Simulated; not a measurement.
# GeH10N2Si2 (SMILES [NH2][GeH2][N]([SiH3])[SiH3]): what the fields show

```yaml
atoms:
  - { symbol: N, position_ang: [-1.8942, -0.0557, -1.1342] }
  - { symbol: Ge, position_ang: [-1.0170, -1.2326, 0.0213] }
  - { symbol: N, position_ang: [0.6212, -0.5461, 0.6122] }
  - { symbol: Si, position_ang: [0.3037, 0.9367, 1.5691] }
  - { symbol: Si, position_ang: [1.5985, -0.0885, -0.8195] }
  - { symbol: H, position_ang: [-1.3062, 0.0356, -1.9919] }
  - { symbol: H, position_ang: [-1.9175, 0.8799, -0.6728] }
  - { symbol: H, position_ang: [-0.7678, -2.5722, -0.7173] }
  - { symbol: H, position_ang: [-1.9247, -1.5122, 1.2463] }
  - { symbol: H, position_ang: [-0.2458, 2.0012, 0.7157] }
  - { symbol: H, position_ang: [1.5627, 1.4104, 2.1632] }
  - { symbol: H, position_ang: [-0.6463, 0.6341, 2.6502] }
  - { symbol: H, position_ang: [2.9368, 0.3351, -0.3811] }
  - { symbol: H, position_ang: [0.9618, 1.0211, -1.5461] }
  - { symbol: H, position_ang: [1.7347, -1.2469, -1.7152] }
```

Not at a stationary point (largest force 1.3 eV/Å).

All numbers below come from SCF PBE0, Gaussian basis.

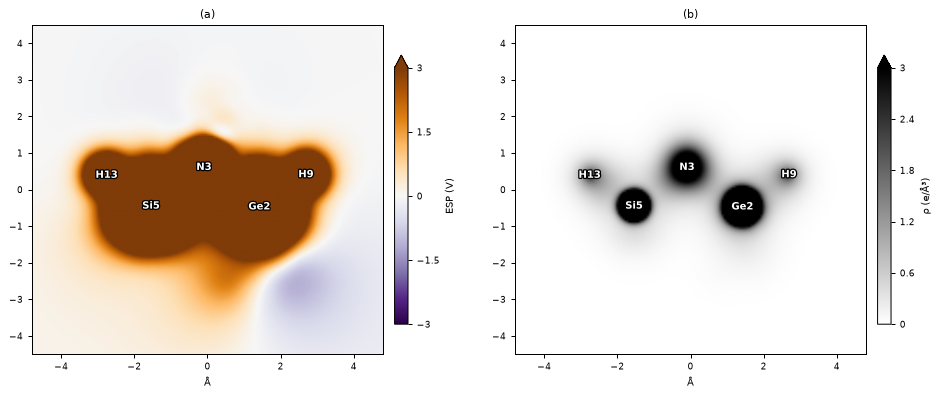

Figure 1. (a) electrostatic potential; (b) total electron density on the plane of atoms N3, Si5 and H13.

What does the map show?

The section cuts through Ge, N, Si and H sites.
Si–N (1.79 Å): the density is about 0.97 e/Å³ at the midpoint.
Ge–N (1.87 Å): the density is about 0.89 e/Å³ at the midpoint.
Si–H (1.47 Å): the density is about 0.8 e/Å³ at the midpoint.
Ge–H (1.55 Å): the density is about 1.1 e/Å³ at the midpoint.
In this plane, outside the dense part of the molecule, the potential is most negative (−1.1 V) near N1, which lies off the plane.

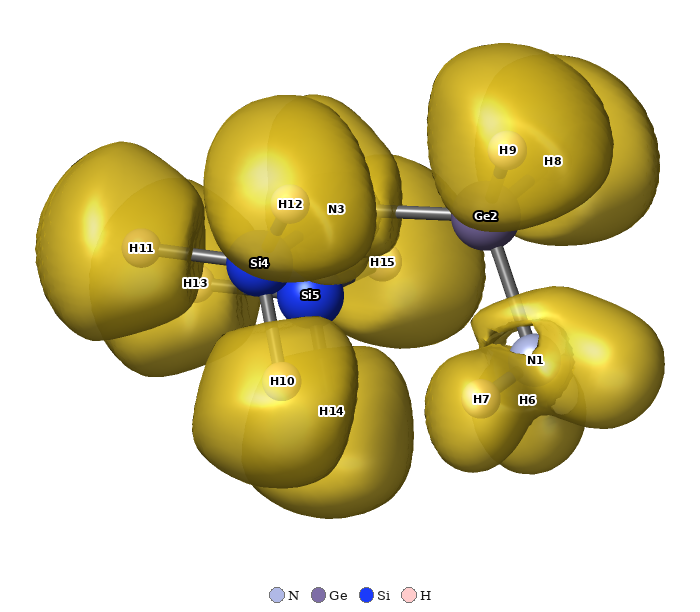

Figure 2. Isosurface of the electron localisation function at 0.75 (yellow), seen from one side. Only the valence region is drawn (cores and ρ < 0.01 e/Å³ removed).

What do the ELF domains correspond to?

At this value the surface marks out eight regions around hydrogen nuclei, one region on N in which the atom's valence shell and bonds are merged and one joined region spread over several atoms (H, N), in which their bonds and any lone pairs are merged. Profiles from the grid: Si–N (1.79 Å): the ELF peaks at about 0.90 between the atoms; a shared but strongly polarised pair. Ge–N (1.87 Å): the ELF peaks at about 0.90 in the valence shell of N, 0.7 Å from its nucleus, and is about 0.45 at the midpoint.

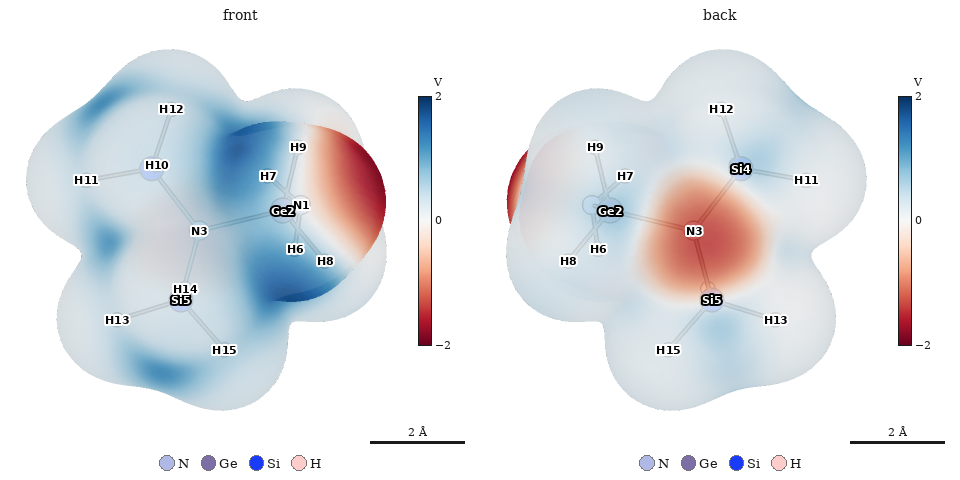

Figure 3. The electrostatic potential painted on the density surface at 0.002 e/bohr³, seen from the front and from behind; the colour scale runs from red (negative) to blue (positive).

Where is the surface potential most negative and most positive?

The most negative region (about −1.8 V) lies over N1, the most positive (about +1.7 V) over H6 and H7. N1 is a likely acceptor of a hydrogen bond.

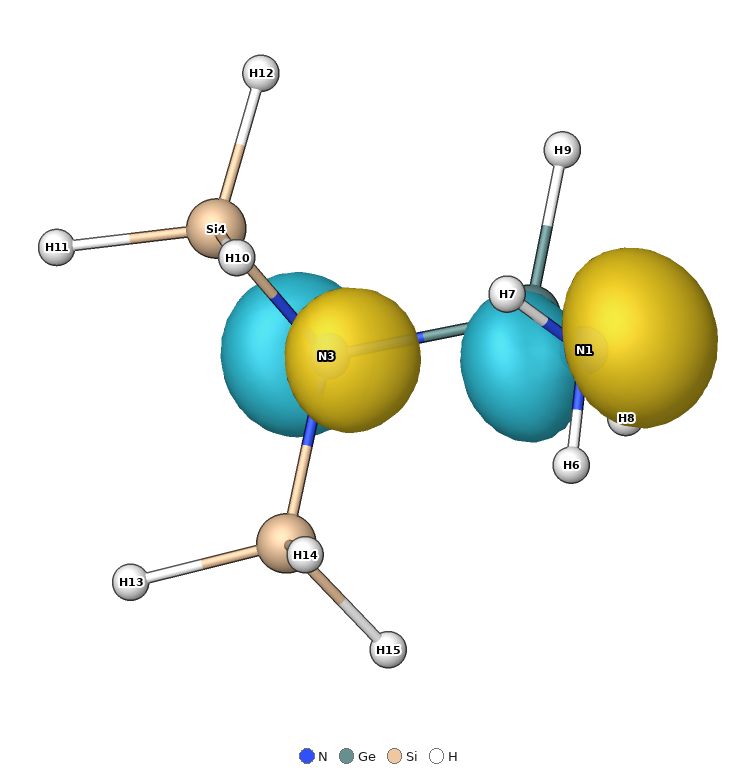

Figure 4. The HOMO at ±0.2 Å⁻³ᐟ² (yellow and cyan are the two phases), seen across its widest extent.

What is the character of this orbital?

Its weight (Hirshfeld) is mainly on N1 (about 45 %), N3 (about 30 %) and Ge2 (about 5 %); largely a combination of lone pairs on N1 and N3. Its energy is −7.25 eV.

Run time: the run behind this (15 atoms in its input) took 9.2 s on one thread of Arm Neoverse V2. The host was shared, and the program was a development build.
